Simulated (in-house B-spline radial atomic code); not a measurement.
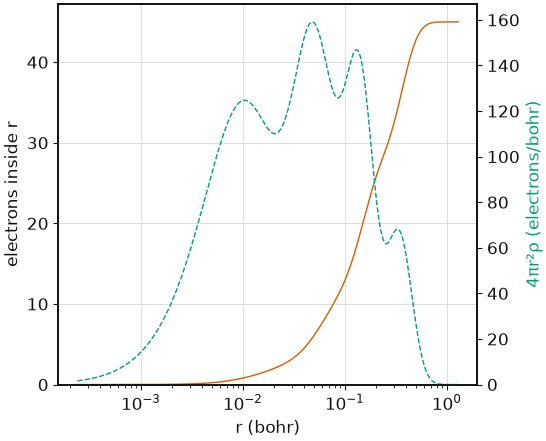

Po³⁹⁺ (Z = 84, 45 electrons); electrons: [Kr] 4d8 4f1 (open shells shared over both j by 2j + 1). Theory: Dirac-Hartree-Fock, average of configuration, Fermi nucleus, basis-set limit (computed with an in-house B-spline radial code).

```
Z = 84
electrons = 45.0
configuration = [Kr] 4d8 4f1
hamiltonian = dirac
method = hf
spin_polarised = False
nucleus = fermi
rms_radius = 5.5628
mass_number = 209
atomic_mass = 208.982430361
speed_of_light = 137.035999084
```

The plot shows the number of electrons inside radius r (solid) and the radial density 4πr²ρ (dashed).

Describe it and give its main numbers.

Answer. The count levels off at 45 electrons. Half of them lie within 0.169 bohr, 90 % within 0.434 bohr and 99 % within 0.620 bohr. The radial density has minima at 0.021, 0.085 and 0.25 bohr, where the count stands at 2.0, 11.0 and 29.4; these part the shells that the density resolves.

Run time: the calculation behind this took 0.82 s (wall time) on one thread (processor not recorded).
